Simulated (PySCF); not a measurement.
# C3H6OSi: core binding energies at several levels of theory, part 2 of 4

PySCF 2.14.0. Atoms count from 0.

## (5) Core holes by ΔSCF: PBE0, X2C

What the job is given:

```
{"job": {"kind": "xps", "xc": "PBE0"}, "charge": 0, "multiplicity": 1}
C     -1.631211     0.868884    -0.931929
C     -0.949270     0.151478    -0.030381
Si     0.750925    -0.550275    -0.349795
C      1.999817     0.368009     0.810019
O      2.528709    -0.155482     1.757931
H     -1.231508     1.070059    -1.932305
H     -2.620546     1.286466    -0.715398
H     -1.405823    -0.017238     0.954382
H      1.128985    -0.261269    -1.769012
H      0.829027    -2.009426    -0.052219
H      2.202539     1.455878     0.582689
```

Method: delta-SCF UKS PBE0, pcX-2 on the ionised atom, pcseg-1 elsewhere, spin-free X2C.

Output:

```text
ground state, core basis on atom 0 (C), 135 functions
  cycle   1  E = -482.74871819  |g| = 7.03e-01
  cycle   2  E = -482.37889041  |g| = 1.52e+00
  cycle   3  E = -482.85287949  |g| = 1.06e-01
  cycle   4  E = -482.85509824  |g| = 5.79e-02
  cycle   5  E = -482.85592508  |g| = 1.19e-02
  cycle   6  E = -482.85595390  |g| = 5.40e-03
  cycle   7  E = -482.85596101  |g| = 1.27e-03
  cycle   8  E = -482.85596276  |g| = 3.91e-04
  E(ground) = -482.85591423 Eh
hole in C 1s of atom 0
  cycle   1  E = -471.60953733  |g| = 1.51e+00
  cycle   2  E = -469.93612407  |g| = 2.06e+00
  cycle   3  E = -471.75056362  |g| = 9.17e-01
  cycle   4  E = -472.13271253  |g| = 3.37e-01
  cycle   5  E = -472.16951371  |g| = 1.86e-01
  cycle   6  E = -472.18407948  |g| = 6.07e-02
  cycle   7  E = -472.18566645  |g| = 1.35e-02
  cycle   8  E = -472.18581016  |g| = 5.25e-03
  cycle   9  E = -472.18584629  |g| = 3.12e-03
  cycle  10  E = -472.18586139  |g| = 1.31e-03
  cycle  11  E = -472.18587004  |g| = 7.36e-04
  cycle  12  E = -472.18587033  |g| = 2.69e-04
  E(ion) = -472.18578562 Eh   <S^2> = 0.7872   hole on atom = 1.000   binding energy = 290.349 eV
ground state, core basis on atom 1 (C), 135 functions
  cycle   1  E = -482.85690168  |g| = 5.91e-02
  cycle   2  E = -482.85675522  |g| = 2.95e-02
  cycle   3  E = -482.85670447  |g| = 3.25e-02
  cycle   4  E = -482.85698017  |g| = 1.81e-03
  cycle   5  E = -482.85698089  |g| = 5.05e-04
  cycle   6  E = -482.85698066  |g| = 8.63e-05
  E(ground) = -482.85685212 Eh
hole in C 1s of atom 1
  cycle   1  E = -471.62064168  |g| = 1.52e+00
  cycle   2  E = -469.55700476  |g| = 2.15e+00
  cycle   3  E = -471.70940964  |g| = 9.76e-01
  cycle   4  E = -472.15415462  |g| = 2.92e-01
  cycle   5  E = -472.18017030  |g| = 1.95e-01
  cycle   6  E = -472.19487835  |g| = 6.02e-02
  cycle   7  E = -472.19654133  |g| = 1.52e-02
  cycle   8  E = -472.19670021  |g| = 5.31e-03
  cycle   9  E = -472.19674844  |g| = 2.88e-03
  cycle  10  E = -472.19678713  |g| = 1.33e-03
  cycle  11  E = -472.19679652  |g| = 5.01e-04
  cycle  12  E = -472.19679640  |g| = 1.60e-04
  E(ion) = -472.19663527 Eh   <S^2> = 0.7886   hole on atom = 1.000   binding energy = 290.079 eV
ground state, core basis on atom 2 (Si), 146 functions
  cycle   1  E = -482.92154976  |g| = 2.08e-01
  cycle   2  E = -482.92157138  |g| = 2.96e-02
  cycle   3  E = -482.92147887  |g| = 3.25e-02
  cycle   4  E = -482.92168757  |g| = 1.02e-02
  cycle   5  E = -482.92170738  |g| = 1.77e-03
  cycle   6  E = -482.92170738  |g| = 4.07e-04
  E(ground) = -482.92164781 Eh
hole in Si 1s of atom 2
  cycle   1  E = -414.05866568  |g| = 4.39e+00
  cycle   2  E = -414.32955839  |g| = 1.98e+00
  cycle   3  E = -414.74307952  |g| = 9.07e-01
  cycle   4  E = -415.02350973  |g| = 5.39e-01
  cycle   5  E = -415.13123202  |g| = 1.38e-01
  cycle   6  E = -415.13954653  |g| = 4.55e-02
  cycle   7  E = -415.14048890  |g| = 1.56e-02
  cycle   8  E = -415.14060936  |g| = 3.77e-03
  cycle   9  E = -415.14061782  |g| = 5.90e-04
  cycle  10  E = -415.14061814  |g| = 3.11e-04
  E(ion) = -415.14055470 Eh   <S^2> = 0.7521   hole on atom = 1.000   binding energy = 1844.417 eV
hole in Si 2p of atom 2
  cycle   1  E = -478.66867365  |g| = 1.23e+00
  cycle   2  E = -478.60550422  |g| = 1.04e+00
  cycle   3  E = -478.91247152  |g| = 4.45e-01
  cycle   4  E = -478.99163116  |g| = 1.44e-01
  cycle   5  E = -478.99882601  |g| = 4.64e-02
  cycle   6  E = -478.99982931  |g| = 1.70e-02
  cycle   7  E = -478.99997122  |g| = 3.89e-03
  cycle   8  E = -478.99997932  |g| = 8.36e-04
  cycle   9  E = -478.99997996  |g| = 3.63e-04
  E(ion) = -478.99991955 Eh   <S^2> = 0.7528   hole on atom = 1.002   binding energy = 106.716 eV
  2p3/2 = 106.521 eV   2p1/2 = 107.137 eV
ground state, core basis on atom 3 (C), 135 functions
  cycle   1  E = -482.85974255  |g| = 6.15e-02
  cycle   2  E = -482.85952286  |g| = 4.20e-02
  cycle   3  E = -482.85955101  |g| = 4.13e-02
  cycle   4  E = -482.85987438  |g| = 4.32e-03
  cycle   5  E = -482.85987913  |g| = 5.52e-04
  cycle   6  E = -482.85987871  |g| = 1.80e-04
  E(ground) = -482.85978106 Eh
hole in C 1s of atom 3
  cycle   1  E = -471.55154453  |g| = 1.50e+00
  cycle   2  E = -469.52265622  |g| = 2.14e+00
  cycle   3  E = -470.32421117  |g| = 1.69e+00
  cycle   4  E = -472.01688563  |g| = 4.42e-01
  cycle   5  E = -472.05289838  |g| = 3.63e-01
  cycle   6  E = -472.10420299  |g| = 3.13e-02
  cycle   7  E = -472.10468527  |g| = 2.19e-02
  cycle   8  E = -472.10502620  |g| = 7.43e-03
  cycle   9  E = -472.10514481  |g| = 5.28e-03
  cycle  10  E = -472.10521011  |g| = 4.32e-03
  cycle  11  E = -472.10526376  |g| = 1.94e-03
  cycle  12  E = -472.10528459  |g| = 6.47e-04
  cycle  13  E = -472.10528581  |g| = 1.99e-04
  E(ion) = -472.10520993 Eh   <S^2> = 0.8047   hole on atom = 1.000   binding energy = 292.647 eV
ground state, core basis on atom 4 (O), 135 functions
  cycle   1  E = -482.88348472  |g| = 9.48e-02
  cycle   2  E = -482.88256840  |g| = 8.07e-02
  cycle   3  E = -482.88307514  |g| = 6.17e-02
  cycle   4  E = -482.88375879  |g| = 2.59e-03
  cycle   5  E = -482.88376121  |g| = 7.86e-04
  cycle   6  E = -482.88376138  |g| = 2.30e-04
  E(ground) = -482.88371503 Eh
hole in O 1s of atom 4
  cycle   1  E = -462.29598808  |g| = 2.23e+00
  cycle   2  E = -460.86787160  |g| = 2.34e+00
  cycle   3  E = -462.37724005  |g| = 1.07e+00
  cycle   4  E = -463.09394799  |g| = 2.69e-01
  cycle   5  E = -463.11669941  |g| = 1.47e-01
  cycle   6  E = -463.12679095  |g| = 5.02e-02
  cycle   7  E = -463.12814635  |g| = 9.10e-03
  cycle   8  E = -463.12822097  |g| = 1.95e-03
  cycle   9  E = -463.12822700  |g| = 6.17e-04
  cycle  10  E = -463.12822780  |g| = 2.47e-04
  E(ion) = -463.12822422 Eh   <S^2> = 0.7625   hole on atom = 1.000   binding energy = 537.574 eV
```

It took 28 s on 1 thread of Arm Neoverse V2, shared host; peak memory 0.53 GiB.

Binding energies by hole, beside the orbital energy of the ground state; the difference holds orbital relaxation and, for a density functional, its self-interaction error:

```csv
hole,stands for,environment,ΔSCF (eV; 2p as the shell's mean),−ε (eV),⟨S²⟩
C1s on C0,C0,terminal =CH2 carbon,290.35,279.0,0.787
C1s on C1,C1,alkene CH,290.08,278.8,0.789
Si1s on Si2,Si2,"silicon bonded to 2 C, 2 H",1844.42,1806.8,0.752
Si2p on Si2,Si2,"silicon bonded to 2 C, 2 H",106.73,99.7,0.753
C1s on C3,C3,carbonyl carbon,292.65,280.7,0.805
O1s on O4,O4,carbonyl oxygen,537.57,523.4,0.762
```

With the spin-orbit splitting: Si2 2p3/2 106.52, 2p1/2 107.14 eV. The table gives each 2p level as the mean over the whole 2p shell (two parts 2p3/2, one part 2p1/2), which differs a little from the single hole in the log.

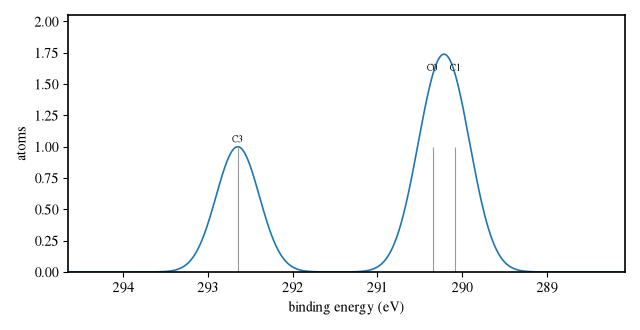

The C1s photoelectron lines, weighted by the number of atoms. Lines are broadened to a width of 0.60 eV (Gaussian).

## (6) Core holes by ΔSCF: PBE, X2C

Settings changed since step 5:

```diff
@@ -1,2 +1,2 @@
-{"job": {"kind": "xps", "xc": "PBE0"}, "charge": 0, "multiplicity": 1}
+{"job": {"kind": "xps", "xc": "PBE"}, "charge": 0, "multiplicity": 1}
 C     -1.631211     0.868884    -0.931929
```

With the program's defaults for keys left out, this is: delta-SCF UKS PBE, pcX-2 on the ionised atom, pcseg-1 elsewhere, spin-free X2C.

Output:

```text
ground state, core basis on atom 0 (C), 135 functions
  cycle   1  E = -482.69104776  |g| = 7.78e-01
  cycle   2  E = -481.73592294  |g| = 2.19e+00
  cycle   3  E = -482.80072757  |g| = 2.97e-01
  cycle   4  E = -482.82048730  |g| = 1.24e-01
  cycle   5  E = -482.82425954  |g| = 3.20e-02
  cycle   6  E = -482.82448236  |g| = 1.66e-02
  cycle   7  E = -482.82455435  |g| = 4.75e-03
  cycle   8  E = -482.82456024  |g| = 9.71e-04
  cycle   9  E = -482.82456203  |g| = 2.53e-04
  E(ground) = -482.82448125 Eh
hole in C 1s of atom 0
  cycle   1  E = -471.59411195  |g| = 1.52e+00
  cycle   2  E = -469.21692897  |g| = 2.40e+00
  cycle   3  E = -471.19057548  |g| = 1.31e+00
  cycle   4  E = -472.09652866  |g| = 4.15e-01
  cycle   5  E = -472.13447117  |g| = 2.93e-01
  cycle   6  E = -472.16520055  |g| = 1.29e-01
  cycle   7  E = -472.17271261  |g| = 4.89e-02
  cycle   8  E = -472.17454905  |g| = 9.13e-03
  cycle   9  E = -472.17457996  |g| = 5.30e-03
  cycle  10  E = -472.17459925  |g| = 1.67e-03
  cycle  11  E = -472.17460243  |g| = 4.43e-04
  E(ion) = -472.17449466 Eh   <S^2> = 0.7833   hole on atom = 1.000   binding energy = 289.801 eV
ground state, core basis on atom 1 (C), 135 functions
  cycle   1  E = -482.82509975  |g| = 7.37e-02
  cycle   2  E = -482.82435237  |g| = 5.65e-02
  cycle   3  E = -482.82383716  |g| = 7.10e-02
  cycle   4  E = -482.82521396  |g| = 7.35e-03
  cycle   5  E = -482.82522624  |g| = 1.91e-03
  cycle   6  E = -482.82522691  |g| = 4.76e-04
  E(ground) = -482.82503198 Eh
hole in C 1s of atom 1
  cycle   1  E = -471.60212739  |g| = 1.53e+00
  cycle   2  E = -468.76872878  |g| = 2.51e+00
  cycle   3  E = -469.87142968  |g| = 1.78e+00
  cycle   4  E = -472.11686119  |g| = 3.71e-01
  cycle   5  E = -472.02926739  |g| = 5.71e-01
  cycle   6  E = -472.17669981  |g| = 9.33e-02
  cycle   7  E = -472.18044414  |g| = 3.20e-02
  cycle   8  E = -472.18089107  |g| = 1.07e-02
  cycle   9  E = -472.18096893  |g| = 2.90e-03
  cycle  10  E = -472.18097507  |g| = 8.89e-04
  cycle  11  E = -472.18097860  |g| = 4.12e-04
  E(ion) = -472.18074896 Eh   <S^2> = 0.7714   hole on atom = 1.000   binding energy = 289.646 eV
ground state, core basis on atom 2 (Si), 146 functions
  cycle   1  E = -482.89053079  |g| = 2.66e-01
  cycle   2  E = -482.89039178  |g| = 4.90e-02
  cycle   3  E = -482.88920174  |g| = 8.63e-02
  cycle   4  E = -482.89056218  |g| = 3.06e-02
  cycle   5  E = -482.89073690  |g| = 5.48e-03
  cycle   6  E = -482.89074227  |g| = 1.82e-03
  cycle   7  E = -482.89074346  |g| = 4.00e-04
  E(ground) = -482.89064727 Eh
hole in Si 1s of atom 2
  cycle   1  E = -414.06284171  |g| = 4.42e+00
  cycle   2  E = -413.38779997  |g| = 2.62e+00
  cycle   3  E = -413.69327210  |g| = 1.66e+00
  cycle   4  E = -414.82989706  |g| = 8.75e-01
  cycle   5  E = -415.08226672  |g| = 3.75e-01
  cycle   6  E = -415.14411462  |g| = 1.40e-01
  cycle   7  E = -415.15182527  |g| = 6.82e-02
  cycle   8  E = -415.15410405  |g| = 2.34e-02
  cycle   9  E = -415.15439306  |g| = 3.77e-03
  cycle  10  E = -415.15440006  |g| = 1.48e-03
  cycle  11  E = -415.15440144  |g| = 2.05e-04
  E(ion) = -415.15430554 Eh   <S^2> = 0.7515   hole on atom = 1.000   binding energy = 1843.200 eV
hole in Si 2p of atom 2
  cycle   1  E = -478.64884180  |g| = 1.23e+00
  cycle   2  E = -477.98357117  |g| = 1.56e+00
  cycle   3  E = -478.64776121  |g| = 8.60e-01
  cycle   4  E = -478.95136755  |g| = 2.73e-01
  cycle   5  E = -478.97519743  |g| = 1.19e-01
  cycle   6  E = -478.98231701  |g| = 4.72e-02
  cycle   7  E = -478.98330942  |g| = 1.80e-02
  cycle   8  E = -478.98348707  |g| = 4.90e-03
  cycle   9  E = -478.98349650  |g| = 1.49e-03
  cycle  10  E = -478.98349741  |g| = 3.15e-04
  E(ion) = -478.98340496 Eh   <S^2> = 0.7518   hole on atom = 1.002   binding energy = 106.321 eV
  2p3/2 = 106.126 eV   2p1/2 = 106.749 eV
ground state, core basis on atom 3 (C), 135 functions
  cycle   1  E = -482.82755618  |g| = 7.72e-02
  cycle   2  E = -482.82641097  |g| = 8.10e-02
  cycle   3  E = -482.82650440  |g| = 8.03e-02
  cycle   4  E = -482.82774129  |g| = 1.22e-02
  cycle   5  E = -482.82778129  |g| = 2.69e-03
  cycle   6  E = -482.82778506  |g| = 9.40e-04
  cycle   7  E = -482.82778517  |g| = 2.65e-04
  E(ground) = -482.82763108 Eh
hole in C 1s of atom 3
  cycle   1  E = -471.53561890  |g| = 1.51e+00
  cycle   2  E = -468.78799269  |g| = 2.50e+00
  cycle   3  E = -468.87520864  |g| = 1.86e+00
  cycle   4  E = -471.17202469  |g| = 1.13e+00
  cycle   5  E = -472.04599309  |g| = 2.70e-01
  cycle   6  E = -472.07170382  |g| = 2.10e-01
  cycle   7  E = -472.08595314  |g| = 1.03e-01
  cycle   8  E = -472.09237819  |g| = 5.93e-02
  cycle   9  E = -472.09195850  |g| = 5.62e-02
  cycle  10  E = -472.09461091  |g| = 5.80e-03
  cycle  11  E = -472.09463833  |g| = 1.87e-03
  cycle  12  E = -472.09464084  |g| = 2.74e-03
  cycle  13  E = -472.09465114  |g| = 5.97e-04
  cycle  14  E = -472.09465334  |g| = 4.39e-04
  E(ion) = -472.09452630 Eh   <S^2> = 0.8001   hole on atom = 1.000   binding energy = 292.063 eV
ground state, core basis on atom 4 (O), 135 functions
  cycle   1  E = -482.85152306  |g| = 1.19e-01
  cycle   2  E = -482.84744727  |g| = 1.54e-01
  cycle   3  E = -482.84964215  |g| = 1.11e-01
  cycle   4  E = -482.85196225  |g| = 6.12e-03
  cycle   5  E = -482.85197183  |g| = 2.81e-03
  cycle   6  E = -482.85197507  |g| = 8.82e-04
  cycle   7  E = -482.85197425  |g| = 2.07e-04
  E(ground) = -482.85190070 Eh
hole in O 1s of atom 4
  cycle   1  E = -462.27206211  |g| = 2.24e+00
  cycle   2  E = -460.21777525  |g| = 2.70e+00
  cycle   3  E = -460.58955360  |g| = 1.68e+00
  cycle   4  E = -461.92934566  |g| = 1.02e+00
  cycle   5  E = -462.96373669  |g| = 4.53e-01
  cycle   6  E = -463.05385709  |g| = 2.77e-01
  cycle   7  E = -463.08698410  |g| = 1.63e-01
  cycle   8  E = -463.10155601  |g| = 1.04e-01
  cycle   9  E = -463.10443279  |g| = 5.76e-02
  cycle  10  E = -463.10750986  |g| = 5.44e-03
  cycle  11  E = -463.10752821  |g| = 2.27e-03
  cycle  12  E = -463.10753261  |g| = 6.39e-04
  cycle  13  E = -463.10753420  |g| = 1.92e-04
  E(ion) = -463.10750490 Eh   <S^2> = 0.7616   hole on atom = 1.000   binding energy = 537.272 eV
```

Run time: 15 s. Hardware: 1 thread of Arm Neoverse V2, shared host; peak memory 0.53 GiB.

Binding energies by hole, beside the orbital energy of the ground state; the difference holds orbital relaxation and, for a density functional, its self-interaction error:

```csv
hole,stands for,environment,ΔSCF (eV; 2p as the shell's mean),−ε (eV),⟨S²⟩
C1s on C0,C0,terminal =CH2 carbon,289.80,269.7,0.783
C1s on C1,C1,alkene CH,289.65,269.5,0.771
Si1s on Si2,Si2,"silicon bonded to 2 C, 2 H",1843.20,1783.6,0.752
Si2p on Si2,Si2,"silicon bonded to 2 C, 2 H",106.33,94.2,0.752
C1s on C3,C3,carbonyl carbon,292.06,271.4,0.800
O1s on O4,O4,carbonyl oxygen,537.27,511.0,0.762
```

With the spin-orbit splitting: Si2 2p3/2 106.13, 2p1/2 106.75 eV. The table gives each 2p level as the mean over the whole 2p shell (two parts 2p3/2, one part 2p1/2), which differs a little from the single hole in the log.

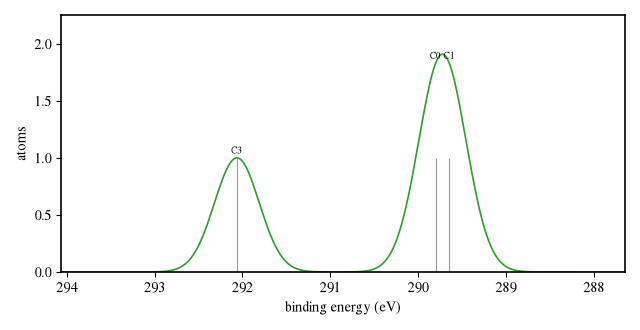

The C1s photoelectron lines, weighted by the number of atoms. Lines are broadened to a width of 0.60 eV (Gaussian).

(Continued in part 3 of 4.)
